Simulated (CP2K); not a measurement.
# Core excitations of silacyclobutane

Where do the core excitations of silacyclobutane lie (C K edge), and which settings decide that?

Method: linear-response TDDFT with core-valence separation, all-electron GAPW, in CP2K 2026.2.

**1. The starting structure**

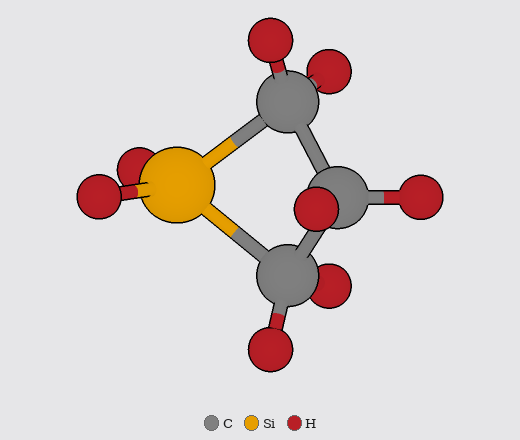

The cell as given, tilted (carbon grey, silicon orange, hydrogen red).

Bond lengths: C1–C2 1.562 Å, C2–Si3 1.892 Å, C1–C4 1.562 Å, Si3–C4 1.892 Å, C1–H5 1.097 Å, C1–H6 1.101 Å, C2–H7 1.094 Å, C2–H8 1.092 Å, Si3–H9 1.485 Å, Si3–H10 1.485 Å, C4–H11 1.094 Å, C4–H12 1.092 Å. Angles: C1–C2–Si3 88.0°, C1–C2–H7 114.2°, C1–C2–H8 115.1°, Si3–C2–H7 112.8°, Si3–C2–H8 116.0°, H7–C2–H8 109.6°, C2–C1–C4 95.6°, C2–C1–H5 114.0°, C2–C1–H6 113.6°, C4–C1–H5 114.0°, C4–C1–H6 113.6°, H5–C1–H6 106.1°, C2–Si3–C4 75.4°, C2–Si3–H9 113.8°.

**2. Relaxing the start structure**

The start structure is a rough guess, built from the bonding pattern.

The input, run.inp:

```
&GLOBAL
  PROJECT mol
  RUN_TYPE GEO_OPT
  PRINT_LEVEL LOW
  PREFERRED_DIAG_LIBRARY SCALAPACK
&END GLOBAL
&MOTION
  &GEO_OPT
    OPTIMIZER BFGS
    MAX_ITER 60
    MAX_FORCE 6.0E-4
    MAX_DR 6.0E-3
    RMS_DR 3.0E-3
  &END GEO_OPT
&END MOTION
&FORCE_EVAL
  &DFT
    BASIS_SET_FILE_NAME BASIS_MOLOPT_UZH
    POTENTIAL_FILE_NAME POTENTIAL_UZH
    CHARGE 0
    &MGRID
      CUTOFF 320
      REL_CUTOFF 40
    &END MGRID
    &SCF
      EPS_SCF 1.0E-6
      MAX_SCF 60
    &END SCF
    &XC
      &XC_FUNCTIONAL PBE
      &END XC_FUNCTIONAL
    &END XC
  &END DFT
  &SUBSYS
    &CELL
      ABC 11 11 11
      PERIODIC XYZ
    &END CELL
    &TOPOLOGY
      &CENTER_COORDINATES
      &END CENTER_COORDINATES
    &END TOPOLOGY
    &COORD
      C     0.653100    0.194300    0.873000
      C     0.850400   -0.733200   -0.367700
      Si   -0.984000   -0.485500   -0.760300
      C    -0.501200    1.040600    0.248700
      H     1.542100    0.779100    1.139200
      H     0.358900   -0.347000    1.785500
      H     1.508500   -0.318000   -1.136900
      H     1.156800   -1.756000   -0.137500
      H    -1.883300   -1.421700   -0.038200
      H    -1.293200   -0.224700   -2.189000
      H    -0.159700    1.871400   -0.376100
      H    -1.248400    1.400600    0.959400
    &END COORD
    &KIND C
      BASIS_SET TZV2P-MOLOPT-PBE-GTH-q4
      POTENTIAL GTH-PBE-q4
    &END KIND
    &KIND Si
      BASIS_SET TZV2P-MOLOPT-PBE-GTH-q4
      POTENTIAL GTH-PBE-q4
    &END KIND
    &KIND H
      BASIS_SET TZV2P-MOLOPT-PBE-GTH-q1
      POTENTIAL GTH-PBE-q1
    &END KIND
  &END SUBSYS
&END FORCE_EVAL
```

On the command line:

```
OMP_NUM_THREADS=2 cp2k.psmp -i run.inp -o run.out
```

Numbers of over 12 decimals in the logs are rounded to 6 here.

The program printed:

```text
 [... set-up and first SCF ...]
    14 DIIS/Diag.  0.25E-06    1.1     0.00000024       -25.7065326992 -1.62E-12
  *** SCF run converged in    14 steps ***
  Electronic density on regular grids:        -24.0000000000       -0.0000000000
  Core density on regular grids:               23.9999999977       -0.0000000023
  Total charge density on r-space grids:       -0.0000000023
  Total charge density g-space grids:          -0.0000000023
  Overlap energy of the core charge distribution:               1.71337e-06
[...]
Total charge density on r-space grids:       -0.0000000022
  Total charge density g-space grids:          -0.0000000022
  Overlap energy of the core charge distribution:               1.57342e-06
  Self energy of the core charge distribution:                -61.503972
  Core Hamiltonian energy:                                     18.700270
  Hartree energy:                                              26.394852
  Exchange-correlation energy:                                 -9.304986
  Total energy:                                               -25.713835
 ENERGY| Total FORCE_EVAL ( QS ) energy [hartree]            -25.713835
```

Wall time 3.3 min (2 threads of Arm Neoverse V1, shared host); peak memory 0.75 GiB.

The optimisation converged. Bond lengths (Å): C1–C2 1.567, C1–C4 1.566, C2–Si3 1.890, Si3–C4 1.891, C–H 1.096 to 1.100, Si–H 1.495.

**3. C K edge, PBEh(45%), aug-pc-1**

One atom of each bonding pattern is excited: C1 (bonded to 2 C and 2 H) and C2 (bonded to C, Si and 2 H), counted 2 times.

The input, run.inp:

```
&GLOBAL
  PROJECT mol
  RUN_TYPE ENERGY
  PRINT_LEVEL LOW
  PREFERRED_DIAG_LIBRARY SCALAPACK
&END GLOBAL
&FORCE_EVAL
  &DFT
    BASIS_SET_FILE_NAME EMSL_BASIS_SETS
    POTENTIAL_FILE_NAME POTENTIAL
    AUTO_BASIS RI_XAS MEDIUM
    CHARGE 0
    &MGRID
      CUTOFF 300
      REL_CUTOFF 50
      NGRIDS 5
    &END MGRID
    &QS
      METHOD GAPW
    &END QS
    &POISSON
      PERIODIC NONE
      PSOLVER WAVELET
    &END POISSON
    &SCF
      SCF_GUESS ATOMIC
      EPS_SCF 1.0E-07
      MAX_SCF 60
    &END SCF
    &XC
      &XC_FUNCTIONAL
        &HYB_GGA_XC_PBEH
          _BETA 0.45
        &END HYB_GGA_XC_PBEH
      &END XC_FUNCTIONAL
      &HF
        FRACTION 0.45
        &MEMORY
          MAX_MEMORY 3600
        &END MEMORY
      &END HF
    &END XC
    &XAS_TDP
      &DONOR_STATES
        DEFINE_EXCITED BY_INDEX
        ATOM_LIST 1 2
        STATE_TYPES 1s 1s
        N_SEARCH 8
        LOCALIZE
      &END DONOR_STATES
      TAMM_DANCOFF T
      N_EXCITED 30
      GRID C 150 200
      &KERNEL
        RI_REGION 3
        &XC_FUNCTIONAL
          &HYB_GGA_XC_PBEH
            _BETA 0.45
          &END HYB_GGA_XC_PBEH
        &END XC_FUNCTIONAL
        &EXACT_EXCHANGE
          FRACTION 0.45
        &END EXACT_EXCHANGE
      &END KERNEL
    &END XAS_TDP
    &LOCALIZE
    &END LOCALIZE
  &END DFT
  &SUBSYS
    &CELL
      ABC 12 12 12
      PERIODIC NONE
    &END CELL
    &TOPOLOGY
      &CENTER_COORDINATES
      &END CENTER_COORDINATES
    &END TOPOLOGY
    &COORD
      C     0.668959    0.222383    0.825504
      C     0.859634   -0.797118   -0.348889
      Si   -0.946986   -0.447933   -0.781874
      C    -0.544715    1.055973    0.291118
      H     1.562697    0.817532    1.063350
      H     0.380382   -0.312495    1.741529
      H     1.541369   -0.395443   -1.112000
      H     1.201625   -1.800299   -0.071629
      H    -1.899158   -1.396732   -0.126742
      H    -1.374135   -0.280691   -2.206436
      H    -0.202363    1.904758   -0.317793
      H    -1.247309    1.430067    1.043863
    &END COORD
    &KIND C
      BASIS_SET aug-pc-1
      POTENTIAL ALL
    &END KIND
    &KIND Si
      BASIS_SET aug-pc-1
      POTENTIAL ALL
    &END KIND
    &KIND H
      BASIS_SET aug-pc-1
      POTENTIAL ALL
    &END KIND
  &END SUBSYS
&END FORCE_EVAL
```

The program printed:

```text
[banner, memory and clock lines left out]
 [... set-up lines ...]
 [... banner ...]
 TOTAL NUMBERS AND MAXIMUM NUMBERS
  Total number of            - Atomic kinds:                                   3
                             - Atoms:                                         12
                             - Shell sets:                                    72
                             - Shells:                                        78
                             - Primitive Cartesian functions:                124
                             - Cartesian basis functions:                    176
                             - Spherical basis functions:                    168
  Maximum angular momentum of the orbital basis functions:                     2
 SCF PARAMETERS         Density guess:                                    ATOMIC
                        max_scf:                                              60
                        max_scf_history:                                       0
                        max_diis:                                              4
                        eps_scf:                                        1.00E-07
                        eps_scf_history:                                0.00E+00
                        eps_diis:                                       1.00E-01
                        eps_eigval:                                     1.00E-05
                        level_shift [a.u.]:                             0.000000
                        Mixing method:                           DIRECT_P_MIXING
                        No outer SCF
 Extrapolation method: initial_guess
 Number of electrons:                                                         40
 Number of occupied orbitals:                                                 20
 Number of molecular orbitals:                                                20
 Number of orbital functions:                                                168
 Number of independent orbital functions:                                    168
 SCF WAVEFUNCTION OPTIMIZATION
  Step     Update method      Time    Convergence         Total energy    Change
     1 P_Mix/Diag. 0.40E+00   12.3     0.39351929      -409.3800386012 -4.09E+02
     2 P_Mix/Diag. 0.40E+00    2.7     0.26280124      -408.8052419900  5.75E-01
     3 P_Mix/Diag. 0.40E+00    2.8     0.15521718      -408.5634519295  2.42E-01
     4 P_Mix/Diag. 0.40E+00    2.7     0.08926747      -408.4579917182  1.05E-01
     5 DIIS/Diag.  0.58E-02    2.7     0.06251677      -408.4093600650  4.86E-02
     6 DIIS/Diag.  0.17E-02    2.8     0.00888090      -408.3579585694  5.14E-02
     7 DIIS/Diag.  0.54E-02    2.8     0.01384230      -408.3578698754  8.87E-05
     8 DIIS/Diag.  0.31E-03    2.9     0.00027692      -408.3579701822 -1.00E-04
     9 DIIS/Diag.  0.14E-03    2.7     0.00017405      -408.3579703123 -1.30E-07
    10 DIIS/Diag.  0.16E-04    2.8     0.00001167      -408.3579703659 -5.37E-08
    11 DIIS/Diag.  0.48E-05    3.0     0.00000329      -408.3579703666 -6.24E-10
    12 DIIS/Diag.  0.21E-05    2.7     0.00000141      -408.3579703666 -3.10E-11
    13 DIIS/Diag.  0.32E-06    2.8     0.00000032      -408.3579703666 -8.19E-12
    14 DIIS/Diag.  0.15E-06    2.9     0.00000011      -408.3579703666  2.27E-13
    15 DIIS/Diag.  0.10E-06    2.7     0.00000004      -408.3579703666 -9.66E-13
  *** SCF run converged in    15 steps ***
  Electronic density on regular grids:        -28.4533489145       11.5466510855
  Core density on regular grids:               40.0000000000       -0.0000000000
  Hard and soft densities (Lebedev):         -220.2928303164     -208.7461796500
  Total Rho_soft + Rho1_hard - Rho1_soft      -39.9999995809
  Total charge density (r-space):               0.0000004191
  Total Rho_soft + Rho0_soft (g-space):         0.0000000427
  Overlap energy of the core charge distribution:               4.37617e-06
  Self energy of the core charge distribution:               -224.282439
  Core Hamiltonian energy:                                   -179.912648
  Hartree energy:                                              71.766035
  Exchange-correlation energy:                                 -7.553874
  Hartree-Fock Exchange energy:                               -17.434516
  GAPW| Exc from hard and soft atomic rho1:                   -14.989512
  GAPW| local Eh = 1 center integrals:                        -35.951021
  Total energy:                                              -408.357970
  !===========================================================================!
  !                              XAS TDP                                      !
  !    Starting TDDFPT driven X-rays absorption spectroscopy calculations     !
  !===========================================================================!
  # Create and initialize the XAS_TDP environment
 LOCALIZE| The spread relative to a set of orbitals is computed
 LOCALIZE| Orbitals to be localized: Those with index between          1 and        8
 LOCALIZE| Spread defined by the Berry phase operator
 LOCALIZE| Optimal unitary transformation generated by Jacobi algorithm
  XAS_TDP| Reference calculation: Restricted Closed-Shell Kohn-Sham
  XAS_TDP| Tamm-Dancoff Approximation (TDA): On
  XAS_TDP| Transition Dipole Representation: VELOCITY
  XAS_TDP| EPS_PGF_XAS: 1.0E-05 (= EPS_PGF_ORB)
  XAS_TDP| EPS_FILTER: 1.0E-10
  XAS_TDP| Radial Grid(s) Info: Kind,  na,  nr
                                   C, 150, 200
  XAS_TDP| RI Region's Radius:  3.00 Ang
  XAS_TDP| XC Kernel Functional(s) used for the kernel:
 [... set-up lines ...]
  XAS_TDP| Exact Exchange Kernel: Yes
  EXACT_EXCHANGE| Scale: 0.450
  EXACT_EXCHANGE| Potential : Coulomb
  EXACT_EXCHANGE| EPS_SCREENING: 1.0E-08
  XAS_TDP| Overlap matrix occupation:  1.00
  # Localizing core orbitals for better identification
    Spread Functional     sum_in -w_i ln(|z_in|^2)    sum_in w_i(1-|z_in|^2)
                          sum_in w_i(1-|z_in|^2)/n
    Initial Spread (Berry) :                 2.0861405795        2.0769328952
                                             0.2596166119
    Localization by iterative Jacobi rotation
    Localization  for spin   1 converged in   4644 iterations
    Spread Functional     sum_in -w_i ln(|z_in|^2)    sum_in w_i(1-|z_in|^2)
                          sum_in w_i(1-|z_in|^2)/n
    Total Spread (Berry) :                   1.4887755746        1.4839415921
                                             0.1854926990
  # Diagonalize localized MOs wrt the KS matrix in the subspace of each excited
    atom for better donor state identification.
  # Assign the relevant subset of the    8  lowest energy MOs to excited atoms
                    Associated    Associated        Distance to   MO spread (Ang^2)
  Spin  MO index    atom index     atom kind    MO center (Ang)   -w_i ln(|z_ij|^2)
     1         2             1             C          2.405E-05           2.772E-02
     1         4             2             C          2.701E-05           2.772E-02
  # Integrating the xc kernel on the atomic grids ...
      Excited atom, natoms in RI_REGION:
                 1                   10
                 2                   11
  # Computing the RI 3-center Coulomb integrals ...
  # Computing the RI 3-center Exchange integrals for batch    1(/   1) of 2 atoms of kind: C
  # Start of calculations for donor state of type 1s for atom   1 of kind C
    The following localized MO(s) have been associated with the donor state(s)
    based on the overlap with the components of a minimal STO basis:
                                             Spin   MO index     overlap(sum)
                                                1          2          0.99449
    The next best overlap for spin 1 is 0.00000 for MO with index    1
    Mulliken population analysis retricted to the associated MO(s) yields:
                                                  Spin  MO index     charge
                                                     1         2      0.995
    Calculations done:
    First singlet XAS excitation energy (eV):                283.769204
  # Start of calculations for donor state of type 1s for atom   2 of kind C
    The following localized MO(s) have been associated with the donor state(s)
    based on the overlap with the components of a minimal STO basis:
                                             Spin   MO index     overlap(sum)
                                                1          4          0.99574
    The next best overlap for spin 1 is 0.00000 for MO with index    1
    Mulliken population analysis retricted to the associated MO(s) yields:
                                                  Spin  MO index     charge
                                                     1         4      0.996
    Calculations done:
    First singlet XAS excitation energy (eV):                282.975782
  !===========================================================================!
  !     End of TDDFPT driven X-rays absorption spectroscopy calculations      !
  !===========================================================================!
 ENERGY| Total FORCE_EVAL ( QS ) energy [hartree]           -408.357970
```

Run time: 64 s. Hardware: 2 threads; peak memory 1.6 GiB; 1.9 min of CPU time.

168 basis functions. The leading line of an atom is its first one with 35 % of the strongest within 2.5 eV of its lowest line over the strength cut. The first lines with a strength over 0.0015, states within 0.01 eV together:

| atom | energy (eV) | states | strength, one atom |
| --- | --- | --- | --- |
| C1 (bonded to 2 C and 2 H) | 283.77 | 1 | 0.0067 |
|  | 284.03 | 1 | 0.0104 |
|  | 284.18 | 1 | 0.0164 |
|  | 285.20 | 1 | 0.0037 |
|  | 285.34 | 1 | 0.0031 |
|  | 285.74 | 1 | 0.0033 |
|  | 285.82 | 1 | 0.0064 |
| C2 (bonded to C, Si and 2 H), 2 alike | 282.98 | 1 | 0.0084 |
|  | 283.33 | 1 | 0.0130 |
|  | 283.61 | 1 | 0.0137 |
|  | 283.89 | 1 | 0.0098 |
|  | 284.39 | 1 | 0.0049 |
|  | 284.57 | 1 | 0.0022 |
|  | 284.98 | 1 | 0.0044 |

On this uncorrected scale the thresholds (GW2X ionisation energy less its shift, from the run below) lie at C1 285.8 and C2 285.2 eV; lines above them are discretised continuum.

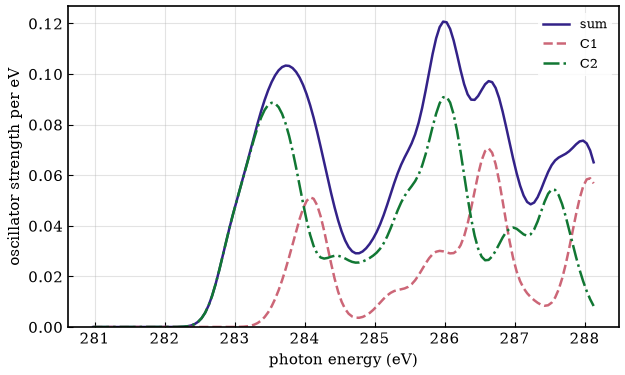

The C K spectrum of all atoms, Gaussian full width 0.5 eV.

**4. GW2X correction, C K edge**

Changed: GW2X switched on. The orbitals of the earlier run with this functional and basis are copied in, so most of the SCF is skipped.

Edit run.inp of step 3 so:

```diff
@@ -25,3 +25,3 @@
     &SCF
-      SCF_GUESS ATOMIC
+      SCF_GUESS RESTART
       EPS_SCF 1.0E-07
@@ -64,2 +64,4 @@
       &END KERNEL
+      &GW2X
+      &END GW2X
     &END XAS_TDP
```

The program printed:

```text
 [... SCF ...]
 Total energy:                                              -408.357970
 [...]
  # Start of calculations for donor state of type 1s for atom   1 of kind C
    The following localized MO(s) have been associated with the donor state(s)
    based on the overlap with the components of a minimal STO basis:
                                             Spin   MO index     overlap(sum)
                                                1          2          0.99449
    The next best overlap for spin 1 is 0.00000 for MO with index    1
    Mulliken population analysis retricted to the associated MO(s) yields:
                                                  Spin  MO index     charge
                                                     1         2      0.995
    - GW2X correction for donor MO with spin  1 and MO index    2:
                             iteration                convergence (eV)
                                     1                       11.818964
                                     2                        1.669878
                                     3                        0.015287
                                     4                        0.000001
      Final GW2X shift for this donor MO (eV):   5.530650
    Calculations done:
    First singlet XAS excitation energy (eV):                289.299856
    Ionization potentials for XPS (GW2X):                    291.329665
  # Start of calculations for donor state of type 1s for atom   2 of kind C
    The following localized MO(s) have been associated with the donor state(s)
    based on the overlap with the components of a minimal STO basis:
                                             Spin   MO index     overlap(sum)
                                                1          4          0.99574
    The next best overlap for spin 1 is 0.00000 for MO with index    1
    Mulliken population analysis retricted to the associated MO(s) yields:
                                                  Spin  MO index     charge
                                                     1         4      0.996
    - GW2X correction for donor MO with spin  1 and MO index    4:
                             iteration                convergence (eV)
                                     1                       11.809658
                                     2                        1.872453
                                     3                        0.020600
                                     4                        0.000002
      Final GW2X shift for this donor MO (eV):   5.337612
    Calculations done:
    First singlet XAS excitation energy (eV):                288.313391
    Ionization potentials for XPS (GW2X):                    290.507196
  !===========================================================================!
  !     End of TDDFPT driven X-rays absorption spectroscopy calculations      !
  !===========================================================================!
 ENERGY| Total FORCE_EVAL ( QS ) energy [hartree]           -407.123437
```

Wall time 28 s (2 threads); peak memory 1.6 GiB.

The closing ENERGY line (-407.123 Ha) differs from the SCF total energy (-408.358 Ha); it is printed after the GW2X step and isn't used here.

Against PBEh(45%) in aug-pc-1, the leading lines move by +5.53 eV (C1, to 289.30) and +5.33 eV (C2, to 288.31).

```
atom  GW2X shift (eV)  core ionisation energy (eV)  leading line (eV)  term value (eV)
  C1             5.53                       291.33             289.30             2.03
  C2             5.34                       290.51             288.31             2.20
```

(Part 1 of 2 ends here.)

[Banner, clock and machine lines of the logs are left out without a mark of their own.]

[Logs are printed without paths, hosts, clocks, repeated set-up lines and the standing remarks that a program may print on its own settings, such as how far it seeks lower states.]

[Hosts, paths, dates, database ids (printed as entryN), source tags and the programs' standing remarks are cut or masked in the printed files.]
